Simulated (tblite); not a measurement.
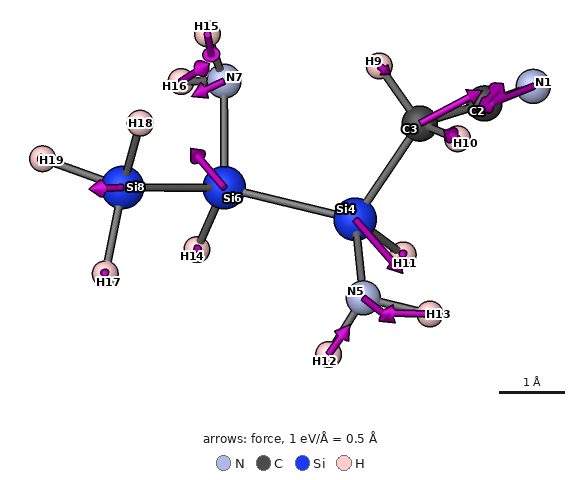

Starting geometry of C₂H₁₁N₃Si₃ with the computed forces as purple arrows. Style: ball-and-stick. Shown at a tilt.

Theory: tblite, GFN2-xTB geometry optimisation, gas phase. 

What follows when this structure is relaxed?

It isn't relaxed: the largest force vector, on N1, is 2.80 eV/Å. The final displacements have little in common with the starting forces (cosine between the two patterns 0.23). The energy falls by 0.997 eV in 243 geometry steps. N1 moves most after the best rigid fit: 2.79 Å. Largest moves by element: N 2.79 Å, H 1.66 Å, C 1.54 Å, Si 0.54 Å. Some distances before and after: Si4–Si6 2.190 → 2.313 Å, Si6–Si8 2.228 → 2.333 Å, C3–Si4 1.861 → 1.937 Å, Si6–N7 1.796 → 1.730 Å. Bond angles that change, for instance: Si6–Si4–H11 106.6° → 121.4°, Si4–N5–H13 106.1° → 119.9°, Si6–N7–H16 108.1° → 118.9°. Among other motions, groups turn about C3–Si4 by about 65°, Si6–N7 by about 35°, Si4–Si6 by about 30°.

Run time: the GFN2-xTB geometry optimisation behind this (19 atoms in its input) took 2.1 s on one thread of Arm Neoverse V2, with a peak memory of 0.18 GiB. The host was shared, so the time is rough.
